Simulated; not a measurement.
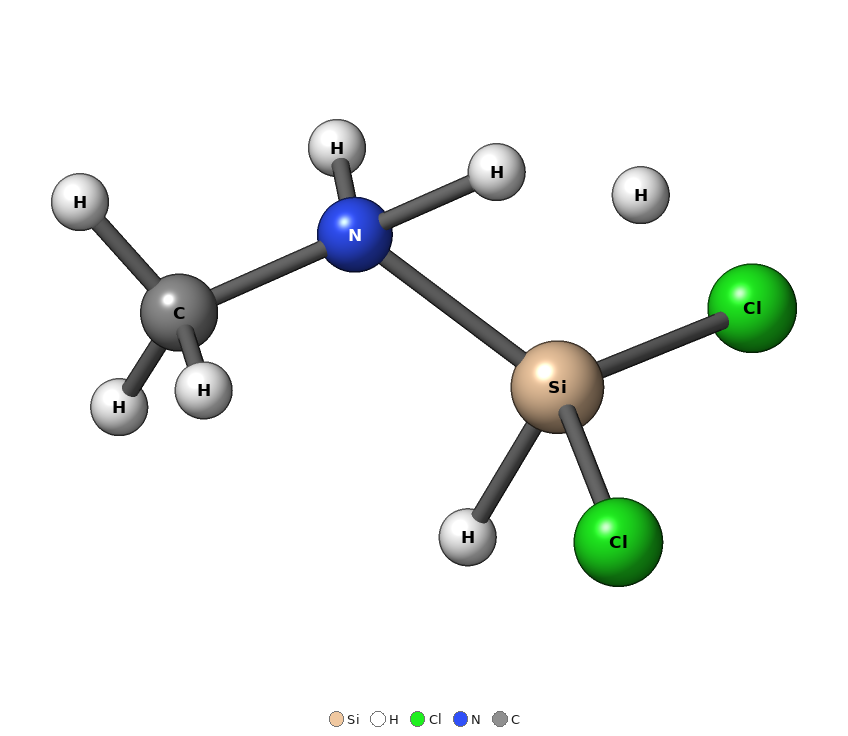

Sticks follow a distance rule. Harmonic vibrations computed with RKS PBE0-D4/def2-TZVP at a stationary point of the same level.

Minimum or transition state?

A first-order saddle point: one imaginary frequency, 1442i cm⁻¹.

List the wavenumbers.

30 modes: 1442i, 79, 83, 112, 152, 229, 371, 439, 583, 648, 673, 798, 841, 909, 935, 1050, 1083, 1151, 1344, 1448, 1489, 1498, 1526, 1725, 1840, 2186, 3053, 3129, 3155, 3520 cm⁻¹.

Run time: a run of the PBE0-D4/def2-TZVP vibrational analysis behind this (12 atoms in its input) needed 1.9 min of wall time on 8 threads of Arm Neoverse V2. The host was shared with other jobs. The program was a development build.
